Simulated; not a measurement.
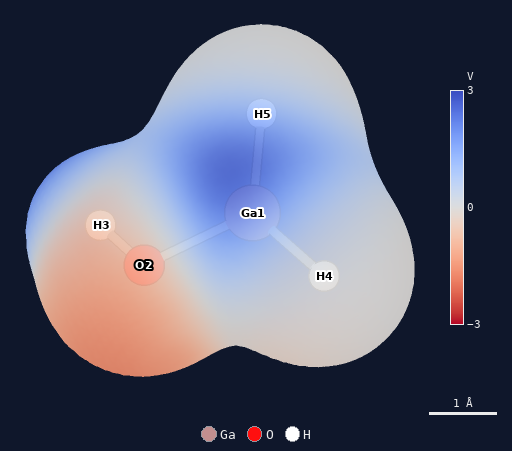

*GaH$_{3}$O. The molecular electrostatic potential painted on the density surface at 0.002 e/bohr³, seen at a tilt; red is negative and blue positive.*

These are results of RKS PBE/def2-TZVP, not measurements.

```yaml
atoms:
  - { symbol: Ga, position_ang: [-0.0189, -0.0219, -0.0630] }
  - { symbol: O, position_ang: [0.0110, -0.1244, 1.7444] }
  - { symbol: H, position_ang: [-0.8827, -0.1678, 2.1228] }
  - { symbol: H, position_ang: [1.4099, 0.0494, -0.6951] }
  - { symbol: H, position_ang: [-1.4289, -0.0167, -0.7621] }
```

Where is the surface potential most negative and most positive?

Answer. The most negative region (about −1.6 V) lies over O2, the most positive (about +2.5 V) over Ga1. O2 is a likely acceptor of a hydrogen bond.

Timing: the PBE/def2-TZVP relaxation behind this (5 atoms in its input) took 6.9 s on 2 threads of Arm Neoverse V1, with a peak memory of 0.14 GiB. The host was shared, so the time is rough. The program was a development build.
